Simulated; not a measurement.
# Ir: from a guess to a relaxed structure, part 3 of 4

Aim: relax a trial structure of Ir and see where it ends, then test the end with a random kick.

DFT PBE, scalar-relativistic, plane waves, PAW.

## (7) Random kick, then relaxation

Atoms are moved at random (σ = 0.1 Å a coordinate) and the cell is strained at random (σ = 1.5 % a component).

Input file input.yaml:

```yaml
crystal:
  lattice:
    - [4.3585906566, -0.017011544, 0.0760369671]
    - [-2.1940277575, 3.7055835318, -0.0435544115]
    - [0.0897889656, -0.0075484535, 4.9936701241]
  atoms:
    - { symbol: Ir, position: [0.3438839726, 0.6426984201, 0.2798613008] }
    - { symbol: Ir, position: [0.2979491695, 0.6341159177, 0.7302465416] }
    - { symbol: Ir, position: [0.6690028721, 0.3276805424, 0.2324318492] }
    - { symbol: Ir, position: [0.6891639858, 0.3955051198, 0.7574603083] }
basis:
  ecutwfc: 420
kpoints:
  mp_grid: { grid: [6, 6, 4] }
hamiltonian:
  xc: pbe
scf:
  occupations: { method: gaussian, width: 0.2 }
  lower_state_search: "off"
output:
  forces: true
  stress: true
  eigenvalues: true
relax:
  adjacent_minimum: "off"
  f_tol: 0.025
  max_steps: 60
  cell: { stress_tol: 0.25 }
```

Run with:

```bash
dft run input.yaml --threads 1 --pin off --max-ram 2560MiB --backend cpu --events-out ev --progress --plain --runs-dir out
```

The log of the run:

```text
Warning: RAYON_NUM_THREADS=1 ignored (pool sized by the plan → 1); use --threads N
Engine: dft, aarch64-unknown-linux-gnu
Pseudopotentials: kind: paw
Pseudopotential: Ir, paw, valence charge 17, recommended cutoff 420 eV (normal), Ir.paw
Functional definition: PBE
  parameter kappa = 0.804
  parameter beta = 0.06672455060314922
  exchange = pbe_x(kappa = kappa, mu = beta*pi^2/3)
  correlation = pbe_c(beta = beta)
Crystal: 4 atoms, lattice volume = 80.442 Å³
Basis set: ecut = 420 eV, 1557 PW (Γ), exchange–correlation on 60×60×72 points (8 copies of the dense FFT grid, shifted against one another)
Bands: 41, of which v1, the nominal top of the filled ones, is band 34 counted from 1 (33 counted from 0)
Symmetry: 1 space group operations
Space group: P1 (ITA 1), of the structure as read, at distance tolerance 4.3e-5 Å
k-points: 76 of 144 (time reversal used)
Non-local potential: Ir, projectors of the file, l = 0: 3, l = 1: 2, l = 2: 2, l = 3: 1
PAW form: soft (Blöchl's): semilocal exchange-correlation on the pseudo side does not see the compensation charge
PAW one-centre angular grid: Ir, 590 points (default); XC on 64 Gauss nodes
Initial density: superposition of atomic densities (neutral atoms: chi_scale 0, normalization atom), corrected by the library's trained network
Initial wavefunctions: pseudopotential atomic-orbital guess
Functional: x = pbe(κ = 0.804, μ = 0.2195149727645171), c = pbe(β = 0.06672455060314922)
SCF iter   1: F=—  HF=-47736.245231 eV  |F-HF|=—  |Δ(HF+E_count)|=         —  Δρ=1.20e-2  dr2=1.35e-1  ethr=1.77e-3  ⟨swp⟩=5.2  Hψ=10940  notcnv=0
preconditioner: auto → LDOS  [metal: Δε(μ)=0.012 eV  Ē_g=5.863 eV  σ=0.200 eV  W_gap=0.03  n_scr=22 (ndim 8)  ℏωp=24.8 eV  f_vac=0.070  D(μ)=4.87/eV (n_scr^D=52)  β→1.0]
SCF iter   2: F=—  HF=-47736.251119 eV  |F-HF|=—  |Δ(HF+E_count)|=   5.89e-3  Δρ=5.00e-3  dr2=1.82e-2  ethr=1.99e-4  ⟨swp⟩=2.2  Hψ=5193  notcnv=0  defer=2
SCF iter   3: F=—  HF=-47736.246890 eV  |F-HF|=—  |Δ(HF+E_count)|=   4.23e-3  Δρ=1.59e-3  dr2=4.69e-3  ethr=2.67e-5  ⟨swp⟩=2.2  Hψ=4832  notcnv=0  defer=2
SCF iter   4: F=—  HF=-47736.246091 eV  |F-HF|=—  |Δ(HF+E_count)|=   8.00e-4  Δρ=5.54e-4  dr2=3.80e-4  ethr=6.90e-6  ⟨swp⟩=2.0  Hψ=4474  notcnv=0  defer=2
SCF iter   5: F=—  HF=-47736.246077 eV  |F-HF|=—  |Δ(HF+E_count)|=   1.31e-5  Δρ=1.16e-4  dr2=1.37e-5  ethr=5.58e-7  ⟨swp⟩=2.0  Hψ=4226  notcnv=0  defer=2
SCF iter   6: F=—  HF=-47736.246091 eV  |F-HF|=—  |Δ(HF+E_count)|=   1.39e-5  Δρ=3.43e-5  dr2=9.84e-7  ethr=2.01e-8  ⟨swp⟩=2.0  Hψ=4486  notcnv=0  defer=2
SCF iter   7: F=-47736.246092 eV  HF=-47736.246092 eV  |F-HF|=2.49e-8  |Δ(HF+E_count)|=   7.49e-7  Δρ=8.95e-6  dr2=7.68e-8  ethr=1.47e-10  ⟨swp⟩=8.4  Hψ=13590  notcnv=0
SCF 1 converged in 7 iterations: F = -47736.246092 eV  dr2 = 7.68e-8
relax step   1: F+E_penalty+E_count = -47736.24609219 eV  Δ(F+E_penalty+E_count) = +0.000e0 eV  max|allowed force component| = 3.106e0 eV/Å  Δτ_max = 0.0000 Å  P = +9.953 GPa  Ω = 80.442 Å³  (7 SCF iters, dr2 threshold 1.00e-7 eV, accepted)
Crystal: 4 atoms, lattice volume = 81.623 Å³
Basis set: ecut = 420 eV, 1591 PW (Γ), exchange–correlation on 60×60×72 points (8 copies of the dense FFT grid, shifted against one another)
Initial density: handed on by an earlier stage of this run
Initial wavefunctions: those handed on with the density
iter 1 solved again at ethr=5.38e-4 eV; its pass at ethr=3.10e-3 eV (dr2=3.66e-1 eV) is discarded
SCF iter   1: F=—  HF=-47737.080979 eV  |F-HF|=—  |Δ(HF+E_count)|=         —  Δρ=2.10e-2  dr2=3.68e-1  ethr=5.38e-4  ⟨swp⟩=1.0  Hψ=15318  notcnv=0
preconditioner: auto → LDOS  [metal: Δε(μ)=0.024 eV  Ē_g=5.626 eV  σ=0.200 eV  W_gap=0.07  n_scr=22 (ndim 8)  ℏωp=24.7 eV  f_vac=0.063  D(μ)=5.06/eV (n_scr^D=52)  β→1.0]
SCF iter   2: F=—  HF=-47737.065975 eV  |F-HF|=—  |Δ(HF+E_count)|=   1.50e-2  Δρ=1.13e-2  dr2=1.60e-1  ethr=5.38e-4  ⟨swp⟩=2.0  Hψ=5057  notcnv=0
SCF iter   3: F=—  HF=-47737.022344 eV  |F-HF|=—  |Δ(HF+E_count)|=   4.36e-2  Δρ=2.77e-3  dr2=1.24e-2  ethr=2.35e-4  ⟨swp⟩=2.0  Hψ=4664  notcnv=0
SCF iter   4: F=—  HF=-47737.018854 eV  |F-HF|=—  |Δ(HF+E_count)|=   3.49e-3  Δρ=6.33e-4  dr2=4.34e-4  ethr=1.82e-5  ⟨swp⟩=2.0  Hψ=4591  notcnv=0
SCF iter   5: F=—  HF=-47737.018817 eV  |F-HF|=—  |Δ(HF+E_count)|=   3.75e-5  Δρ=2.12e-4  dr2=6.79e-5  ethr=6.38e-7  ⟨swp⟩=2.0  Hψ=4553  notcnv=0
SCF iter   6: F=—  HF=-47737.018823 eV  |F-HF|=—  |Δ(HF+E_count)|=   6.29e-6  Δρ=7.50e-5  dr2=6.50e-6  ethr=9.99e-8  ⟨swp⟩=2.0  Hψ=4509  notcnv=0
SCF iter   7: F=—  HF=-47737.018824 eV  |F-HF|=—  |Δ(HF+E_count)|=   1.02e-6  Δρ=2.27e-5  dr2=4.73e-7  ethr=9.56e-9  ⟨swp⟩=2.0  Hψ=4455  notcnv=0
SCF iter   8: F=-47737.018824 eV  HF=-47737.018824 eV  |F-HF|=7.06e-9  |Δ(HF+E_count)|=   1.18e-7  Δρ=7.10e-6  dr2=4.15e-8  ethr=5.88e-10  ⟨swp⟩=5.2  Hψ=11335  notcnv=0
SCF 2 converged in 8 iterations: F = -47737.018824 eV  dr2 = 4.15e-8
relax step   2: F+E_penalty+E_count = -47737.01882416 eV  Δ(F+E_penalty+E_count) = -7.727e-1 eV  max|allowed force component| = 4.611e-1 eV/Å  Δτ_max = 0.1948 Å  P = -1.356 GPa  Ω = 81.623 Å³  energy of the carried Pulay correction = -4.279e-4 eV  (8 SCF iters, dr2 threshold 4.00e-7 eV, accepted)
Crystal: 4 atoms, lattice volume = 79.823 Å³
Basis set: ecut = 420 eV, 1551 PW (Γ), exchange–correlation on 60×60×72 points (8 copies of the dense FFT grid, shifted against one another)
iter 1 solved again at ethr=1.78e-4 eV; its pass at ethr=3.10e-3 eV (dr2=1.21e-1 eV) is discarded
SCF iter   1: F=—  HF=-47737.115462 eV  |F-HF|=—  |Δ(HF+E_count)|=         —  Δρ=1.77e-2  dr2=1.22e-1  ethr=1.78e-4  ⟨swp⟩=1.2  Hψ=14826  notcnv=0
preconditioner: auto → LDOS  [metal: Δε(μ)=0.009 eV  Ē_g=5.709 eV  σ=0.200 eV  W_gap=0.02  n_scr=22 (ndim 8)  ℏωp=24.9 eV  f_vac=0.053  D(μ)=5.41/eV (n_scr^D=60)  β→1.0]
SCF iter   2: F=—  HF=-47737.100598 eV  |F-HF|=—  |Δ(HF+E_count)|=   1.49e-2  Δρ=6.24e-3  dr2=2.35e-2  ethr=1.78e-4  ⟨swp⟩=2.5  Hψ=5600  notcnv=0
SCF iter   3: F=—  HF=-47737.092366 eV  |F-HF|=—  |Δ(HF+E_count)|=   8.23e-3  Δρ=1.50e-3  dr2=2.31e-3  ethr=3.45e-5  ⟨swp⟩=2.0  Hψ=5309  notcnv=0
SCF iter   4: F=—  HF=-47737.091738 eV  |F-HF|=—  |Δ(HF+E_count)|=   6.28e-4  Δρ=4.06e-4  dr2=1.49e-4  ethr=3.39e-6  ⟨swp⟩=2.0  Hψ=4593  notcnv=0
SCF iter   5: F=—  HF=-47737.091728 eV  |F-HF|=—  |Δ(HF+E_count)|=   1.02e-5  Δρ=9.69e-5  dr2=3.88e-6  ethr=2.19e-7  ⟨swp⟩=2.0  Hψ=4508  notcnv=0
SCF iter   6: F=—  HF=-47737.091732 eV  |F-HF|=—  |Δ(HF+E_count)|=   4.57e-6  Δρ=3.51e-5  dr2=1.30e-6  ethr=5.88e-10  ⟨swp⟩=7.1  Hψ=14219  notcnv=0
SCF iter   7: F=-47737.091733 eV  HF=-47737.091733 eV  |F-HF|=7.31e-9  |Δ(HF+E_count)|=   4.72e-7  Δρ=1.10e-5  dr2=1.04e-7  ethr=5.88e-10  ⟨swp⟩=3.0  Hψ=11732  notcnv=0
SCF 3 converged in 7 iterations: F = -47737.091733 eV  dr2 = 1.04e-7
relax step   3: F+E_penalty+E_count = -47737.09173288 eV  Δ(F+E_penalty+E_count) = -7.291e-2 eV  max|allowed force component| = 4.260e-1 eV/Å  Δτ_max = 0.1608 Å  P = +0.999 GPa  Ω = 79.823 Å³  energy of the carried Pulay correction = +2.266e-4 eV  (7 SCF iters, dr2 threshold 4.00e-7 eV, accepted)
[... from here on, the SCF cycles and remarks between the steps are left out ...]
relax step   4: F+E_penalty+E_count = -47737.37829271 eV  Δ(F+E_penalty+E_count) = -2.866e-1 eV  max|allowed force component| = 9.063e-1 eV/Å  Δτ_max = 0.1699 Å  P = +0.744 GPa  Ω = 78.253 Å³  energy of the carried Pulay correction = +8.096e-4 eV  (8 SCF iters, dr2 threshold 4.00e-7 eV, accepted)
relax step   5: F+E_penalty+E_count = -47737.47379380 eV  Δ(F+E_penalty+E_count) = -9.550e-2 eV  max|allowed force component| = 1.890e0 eV/Å  Δτ_max = 0.1414 Å  P = +2.840 GPa  Ω = 75.955 Å³  energy of the carried Pulay correction = +1.684e-3 eV  (7 SCF iters, dr2 threshold 4.00e-7 eV, accepted)
relax step   6: F+E_penalty+E_count = -47737.85781195 eV  Δ(F+E_penalty+E_count) = -3.840e-1 eV  max|allowed force component| = 1.501e0 eV/Å  Δτ_max = 0.1932 Å  P = +5.583 GPa  Ω = 74.922 Å³  energy of the carried Pulay correction = +2.085e-3 eV  (7 SCF iters, dr2 threshold 4.00e-7 eV, accepted)
relax step   7: F+E_penalty+E_count = -47737.88179842 eV  Δ(F+E_penalty+E_count) = -2.399e-2 eV  max|allowed force component| = 1.124e0 eV/Å  Δτ_max = 0.1353 Å  P = +5.336 GPa  Ω = 74.240 Å³  energy of the carried Pulay correction = +2.353e-3 eV  (7 SCF iters, dr2 threshold 4.00e-7 eV, accepted)
relax step   8: F+E_penalty+E_count = -47738.17092860 eV  Δ(F+E_penalty+E_count) = -2.891e-1 eV  max|allowed force component| = 8.929e-1 eV/Å  Δτ_max = 0.2000 Å  P = -2.063 GPa  Ω = 74.548 Å³  energy of the carried Pulay correction = +2.232e-3 eV  (7 SCF iters, dr2 threshold 4.00e-7 eV, accepted)
relax step   9: F+E_penalty+E_count = -47738.43420718 eV  Δ(F+E_penalty+E_count) = -2.633e-1 eV  max|allowed force component| = 9.317e-1 eV/Å  Δτ_max = 0.1475 Å  P = +0.644 GPa  Ω = 73.500 Å³  energy of the carried Pulay correction = +2.647e-3 eV  (7 SCF iters, dr2 threshold 4.00e-7 eV, accepted)
relax step  10: F+E_penalty+E_count = -47738.20085783 eV  Δ(F+E_penalty+E_count) = +2.333e-1 eV  max|allowed force component| = 3.115e0 eV/Å  Δτ_max = 0.1791 Å  P = +7.453 GPa  Ω = 71.986 Å³  energy of the carried Pulay correction = +3.256e-3 eV  (7 SCF iters, dr2 threshold 4.00e-7 eV, rejected (line search))
relax step  11: F+E_penalty+E_count = -47738.63268855 eV  Δ(F+E_penalty+E_count) = -1.985e-1 eV  max|allowed force component| = 8.980e-1 eV/Å  Δτ_max = 0.0775 Å  P = +0.322 GPa  Ω = 73.121 Å³  energy of the carried Pulay correction = +2.798e-3 eV  (9 SCF iters, accepted)
relax step  12: F+E_penalty+E_count = -47738.78155936 eV  Δ(F+E_penalty+E_count) = -1.489e-1 eV  max|allowed force component| = 2.909e-1 eV/Å  Δτ_max = 0.0973 Å  P = +0.145 GPa  Ω = 72.658 Å³  energy of the carried Pulay correction = +2.984e-3 eV  (6 SCF iters, dr2 threshold 4.00e-7 eV, accepted)
relax step  13: F+E_penalty+E_count = -47738.80025236 eV  Δ(F+E_penalty+E_count) = -1.869e-2 eV  max|allowed force component| = 1.851e-1 eV/Å  Δτ_max = 0.0776 Å  P = +0.328 GPa  Ω = 72.700 Å³  energy of the carried Pulay correction = +2.967e-3 eV  (6 SCF iters, dr2 threshold 4.00e-7 eV, accepted)
relax step  14: F+E_penalty+E_count = -47738.80295167 eV  Δ(F+E_penalty+E_count) = -2.699e-3 eV  max|allowed force component| = 7.140e-2 eV/Å  Δτ_max = 0.0204 Å  P = -0.372 GPa  Ω = 72.676 Å³  energy of the carried Pulay correction = +2.977e-3 eV  (5 SCF iters, dr2 threshold 4.00e-7 eV, accepted)
relax step  15: F+E_penalty+E_count = -47738.80483966 eV  Δ(F+E_penalty+E_count) = -1.888e-3 eV  max|allowed force component| = 3.428e-2 eV/Å  Δτ_max = 0.0128 Å  P = +0.480 GPa  Ω = 72.562 Å³  energy of the carried Pulay correction = +3.023e-3 eV  (5 SCF iters, dr2 threshold 4.00e-7 eV, accepted)
relax step  16: F+E_penalty+E_count = -47738.80571505 eV  Δ(F+E_penalty+E_count) = -8.754e-4 eV  max|allowed force component| = 4.865e-2 eV/Å  Δτ_max = 0.0063 Å  P = -0.119 GPa  Ω = 72.659 Å³  energy of the carried Pulay correction = +2.984e-3 eV  (5 SCF iters, dr2 threshold 4.00e-7 eV, accepted)
relax step  17: F+E_penalty+E_count = -47738.80596806 eV  Δ(F+E_penalty+E_count) = -2.530e-4 eV  max|allowed force component| = 1.947e-2 eV/Å  Δτ_max = 0.0035 Å  P = -0.045 GPa  Ω = 72.646 Å³  energy of the carried Pulay correction = +2.989e-3 eV  (5 SCF iters, dr2 threshold 1.48e-7 eV, accepted)
Basis set: ecut = 420 eV, 1419 PW (Γ), exchange–correlation on 64×64×64 points (8 copies of the dense FFT grid, shifted against one another)
Initial wavefunctions: pseudopotential atomic-orbital guess (no wavefunctions were taken with the density)
iter 1 solved again at ethr=1.98e-7 eV; its pass at ethr=3.10e-3 eV (dr2=1.34e-4 eV) is discarded
SCF iter   1: F=—  HF=-47738.802641 eV  |F-HF|=—  |Δ(HF+E_count)|=         —  Δρ=6.78e-4  dr2=2.84e-5  ethr=1.98e-7  ⟨swp⟩=4.0  Hψ=18916  notcnv=0
preconditioner: auto → LDOS  [metal: Δε(μ)=0.006 eV  Ē_g=6.046 eV  σ=0.200 eV  W_gap=0.02  n_scr=20 (ndim 8)  ℏωp=26.1 eV  f_vac=0.019  D(μ)=4.09/eV (n_scr^D=40)  β→1.0]
SCF iter   2: F=—  HF=-47738.803250 eV  |F-HF|=—  |Δ(HF+E_count)|=   6.09e-4  Δρ=9.56e-5  dr2=3.41e-6  ethr=4.17e-8  ⟨swp⟩=2.0  Hψ=5710  notcnv=0
SCF iter   3: F=—  HF=-47738.803256 eV  |F-HF|=—  |Δ(HF+E_count)|=   6.21e-6  Δρ=3.09e-5  dr2=5.41e-7  ethr=5.01e-9  ⟨swp⟩=2.0  Hψ=5717  notcnv=0
SCF iter   4: F=—  HF=-47738.803256 eV  |F-HF|=—  |Δ(HF+E_count)|=   7.18e-8  Δρ=5.36e-6  dr2=1.24e-8  ethr=7.96e-10  ⟨swp⟩=2.1  Hψ=4552  notcnv=0
SCF iter   5: F=—  HF=-47738.803256 eV  |F-HF|=—  |Δ(HF+E_count)|=   1.70e-9  Δρ=1.12e-6  dr2=1.17e-9  ethr=1.47e-12  ⟨swp⟩=5.4  Hψ=12583  notcnv=0
SCF iter   6: F=-47738.803256 eV  HF=-47738.803256 eV  |F-HF|=2.91e-11  |Δ(HF+E_count)|=  1.96e-10  Δρ=2.34e-7  dr2=6.98e-11  ethr=1.47e-12  ⟨swp⟩=4.0  Hψ=10039  notcnv=0
SCF 18 converged in 6 iterations: F = -47738.803256 eV  dr2 = 6.98e-11
relax step  18: F+E_penalty+E_count = -47738.80325602 eV  Δ(F+E_penalty+E_count) = +2.712e-3 eV  max|allowed force component| = 1.938e-2 eV/Å  Δτ_max = 0.0000 Å  P = +0.029 GPa  Ω = 72.646 Å³  stress off target by 1.26e-1 GPa  SCF on the basis re-selected at this cell (its energy is not comparable with the rows above)  (6 SCF iters)
basis re-selected at this cell: Δ(F+E_penalty+E_count) = +2.712e-3 eV, ΔP = +0.074 GPa vs the last step (what re-selecting the basis moved, of the pressure what is left beyond the Pulay correction that the steps carried, after the strain that the cell walked since its last selection, with what the two solves' SCF thresholds leave and, on support functions, any second-order correction that the steps lacked; it is no measure of the basis error at this ecutwfc). The dense FFT grid was sized anew with the basis: this SCF ran on 32×32×32 points, the steps before it on 30×30×36, so part of this shift can come from that change (see relax.cell in the input reference). This SCF's stress stands 1.26e-1 GPa from its target on what of the cell is left free (relax.cell.stress_tol is 2.50e-1 GPa) and its largest allowed force component is 1.94e-2 eV/Å (relax.f_tol is 2.50e-2 eV/Å): within both
SCF converged after 6 iterations
Free energy (F): -47738.803256 eV
Harris-Foulkes:  -47738.803256 eV  (|F-HF|=2.91e-11)
Internal energy: -47738.721384 eV  (E = F + TS)
E sigma→0 (E₀):  -47738.762320 eV
Entropy (-TS):   -0.081872 eV (-20.468 meV/atom)
Fermi energy:    18.863641 eV
--- Per-component energies (eV) ---
  E_band       = -775.201337
  E_kinetic    = 2483.247704
  E_local      = -6299.430241  (includes V_loc(G=0)·N_el)
  E_nonlocal   = 294.331513
  E_hartree    = 2434.428128
  E_xc         = -1066.904866
  E_vxc        = -1193.571499  (∫ρ·V_xc dr)
  E_paw        = -36894.266175  (= ΣΔE_a)
  E_vpaw       = -928.635286  (= ΣTr[D̂ρ^β])
  E_aug_tail   = 0.000264  (compensation charges beyond the density's cutoff)
  E_ewald      = -8690.127710
  E_smearing   = -0.081872  (= −TS)
  E_closure    = -0.000000  (closes the sum)
  Σ components = -47738.803256   (vs F -47738.803256, Δ=0.00e0)
--- Forces (eV/Å), atoms counted from 1 ---
  atom   1  Ir     0.00382470    -0.00444462     0.01934641
  atom   2  Ir     0.00018282     0.00250648     0.00093490
  atom   3  Ir     0.00035752    -0.00263752    -0.00089959
  atom   4  Ir    -0.00436506     0.00457568    -0.01938172
  max |Σ_I F_I| component: 2.23e-8 eV/Å
--- Stress (GPa, compression-positive) ---
        0.062533      -0.070995      -0.017816
       -0.070995       0.040159       0.009969
       -0.017816       0.009969      -0.016796
  P = ⅓ Tr σ = 0.0286 GPa (0.286 kbar)
--- Band table (eV; the first three rows and the last of 76) ---
  k-point 0: bands = ["-73.7724", "-73.7133", "-73.6103", "-73.5832", "-31.0355", "-30.9734", "-30.9270", "-30.7930", "-30.6497", "-30.5036", "-30.4925", "-30.2979", "-30.2676", "-30.2527", "-30.2354", "-30.1765", "9.7043", "12.6976", "13.5661", "13.6410", "13.8385", "13.9990", "14.3964", "14.4735", "14.8796", "15.6157", "15.8758", "15.8899", "16.5193", "16.7872", "16.9178", "17.2409", "17.7864", "17.8162", "19.3255", "19.6467", "20.0822", "20.9704", "23.6839", "25.7180", "26.2869"]
  k-point 1: bands = ["-73.7669", "-73.7190", "-73.6069", "-73.5865", "-31.0760", "-30.9650", "-30.8790", "-30.7507", "-30.6580", "-30.5463", "-30.4585", "-30.2986", "-30.2964", "-30.2598", "-30.2242", "-30.1938", "10.3243", "12.4998", "13.0270", "13.3649", "13.7455", "13.9381", "14.2855", "14.9761", "15.2260", "15.4701", "15.6287", "16.0030", "16.2647", "16.6356", "16.9436", "17.4297", "17.6171", "18.1187", "19.1004", "19.7224", "19.7607", "20.4651", "23.6713", "26.5329", "27.5848"]
  k-point 2: bands = ["-73.7597", "-73.7261", "-73.6022", "-73.5913", "-31.1038", "-30.9560", "-30.8793", "-30.6670", "-30.6085", "-30.5412", "-30.4605", "-30.4497", "-30.3106", "-30.2582", "-30.2103", "-30.1628", "11.5312", "11.9918", "12.6463", "13.0184", "13.8672", "14.1033", "14.5088", "14.5410", "14.5497", "14.9733", "15.5747", "15.8146", "16.3970", "16.8891", "17.4834", "17.8518", "17.8995", "17.9476", "18.8213", "19.6980", "19.7117", "20.0335", "23.4534", "27.4632", "28.0541"]
  k-point 75: bands = ["-73.7529", "-73.7119", "-73.6187", "-73.5961", "-30.9775", "-30.8931", "-30.8441", "-30.7083", "-30.6414", "-30.6097", "-30.5603", "-30.3508", "-30.3305", "-30.2607", "-30.2441", "-30.1934", "11.9604", "12.3602", "13.0098", "13.2815", "13.5386", "13.9469", "14.1135", "14.2271", "14.3039", "14.8960", "15.3705", "15.4933", "16.5338", "16.5709", "17.2148", "18.4258", "18.8756", "18.9640", "19.6800", "19.9455", "19.9882", "20.2830", "21.0489", "21.6579", "26.1289"]
--- Relaxed structure (17 steps of the walk, 16 accepted, 1 SCFs on fresh bases) ---
  F+E_penalty+E_count = -47738.80325602 eV   max|allowed force component| = 1.938e-2 eV/Å   (the final SCF, on the basis selected at the relaxed cell)
  cell:  # Å, volume = 72.6463 Å³
    - [4.480921505523493, -0.3105971152033261, 0.30384423304757424]
    - [-2.50286226093502, 3.720962158829093, -0.30501081653394224]
    - [0.35985854323795774, -0.21210657227127777, 4.601648021351887]
  atoms:
    - { symbol: Ir, position: [0.42322513591556404, 0.5761560423761363, 0.2846165544345677] }
    - { symbol: Ir, position: [0.2558604972079802, 0.743653117443455, 0.8183978286276574] }
    - { symbol: Ir, position: [0.7441341690027224, 0.2563462318487856, 0.18160157839150265] }
    - { symbol: Ir, position: [0.5767801978737338, 0.4238446083316232, 0.7153840384462725] }
```

It took 7.9 min on 1 thread of Arm Neoverse V1, shared host; peak memory 0.44 GiB.

Relaxation path:

```csv
step,E - E(step 1) (eV/cell),largest force component (eV/Å),pressure (GPa),volume (Å³)
1,0.0000,3.1064,9.95,80.44
2,-0.7727,0.4611,-1.36,81.62
3,-0.8456,0.4260,1.00,79.82
4,-1.1322,0.9063,0.74,78.25
5,-1.2277,1.8898,2.84,75.95
6,-1.6117,1.5013,5.58,74.92
7,-1.6357,1.1238,5.34,74.24
8,-1.9248,0.8929,-2.06,74.55
9,-2.1881,0.9317,0.64,73.50
10,-1.9548,3.1149,7.45,71.99
11,-2.3866,0.8980,0.32,73.12
12,-2.5355,0.2909,0.15,72.66
13,-2.5542,0.1851,0.33,72.70
14,-2.5569,0.0714,-0.37,72.68
15,-2.5587,0.0343,0.48,72.56
16,-2.5596,0.0487,-0.12,72.66
17,-2.5599,0.0195,-0.04,72.65
18,-2.5572,0.0194,0.03,72.65
```

Step 1 is the start. Step 18 repeats the geometry before it on a plane-wave basis chosen anew for that cell, so its energy need not be comparable with the rows above. Step 10 was tried and not accepted.

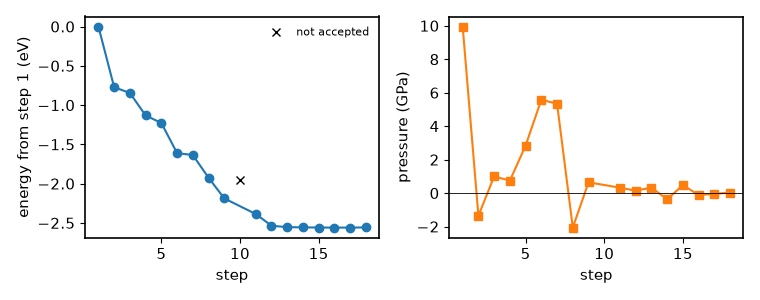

Energy and pressure along the relaxation.

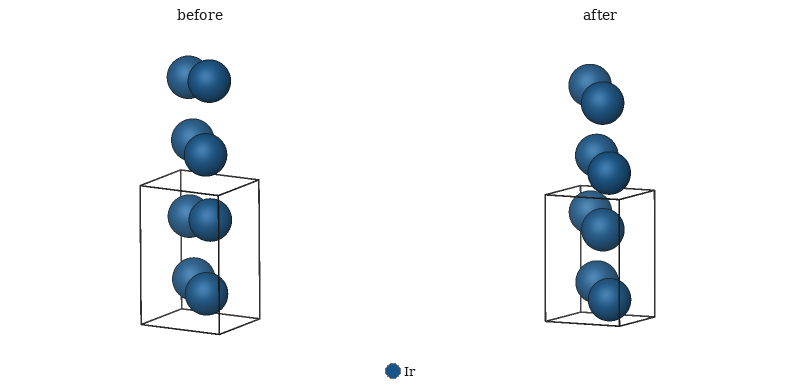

The structure before (left) and after (right) the relaxation, drawn at the same scale.

|  | before | after | change |
| --- | --- | --- | --- |
| a (Å) | 4.359 | 4.502 | +3.3 % |
| b (Å) | 4.307 | 4.495 | +4.4 % |
| c (Å) | 4.994 | 4.621 | -7.5 % |
| α (°) | 91.18 | 98.57 | +8.1 % |
| β (°) | 87.97 | 81.49 | -7.4 % |
| γ (°) | 120.86 | 128.02 | +5.9 % |
| volume (Å³/atom) | 20.11 | 18.16 | -9.7 % |
| shortest distance (Å) | 2.251 | 2.511 | +11.6 % |
| space group (0.01 Å) | P1 | P-1 | changed |

Against the unmoved cell on the same mesh the energy changed by -464.6 meV/atom and the volume by -10.4 %. At a tolerance of 0.1 Å, which suits this loose relaxation, its space group is C2/m. The end is relaxed again on a finer mesh, to see whether the gain is real. In a metal a coarse mesh leaves noise of tens of meV/atom between unlike cells.

[end of part 3 of 4]
